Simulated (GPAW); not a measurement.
# Band structure of SnGe

A single layer of SnGe with a hexagonal cell, 0.7 Å from its lowest to its highest nuclei; a = 4.251 Å in the plane. The plot shows bands computed with LDA in GPAW (a plane-wave cutoff of 450 eV). Dots are the computed points. Zero is the top of the valence band.

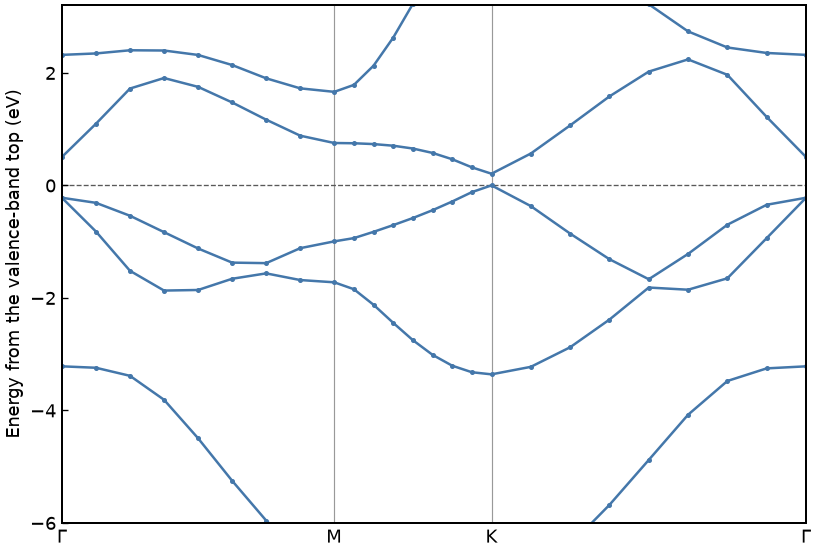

Both band edges lie at K on this path. The smallest gap on the path, 0.21 eV, is a vertical one to within 0.01 eV. Spin–orbit coupling is left out.

| point | highest filled (eV) | lowest empty (eV) | difference (eV) |
| --- | --- | --- | --- |
| Γ | −0.22 | 0.50 | 0.72 |
| M | −1.00 | 0.75 | 1.75 |
| K | 0.00 | 0.21 | 0.21 |

Measured cost of this study's runs, whether or not they are used above (GPAW, LDA, SnGe, 2 atoms, cutoff 450 eV), all on 4 MPI ranks of Arm Neoverse V1, shared host:

| run | k-mesh | wall time |
| --- | --- | --- |
| SCF | 9×9×1 | 6.5 s |
| bands | – | 10 s |

Each time is that of one step. Some steps read the files of earlier runs, which need not all be listed here.
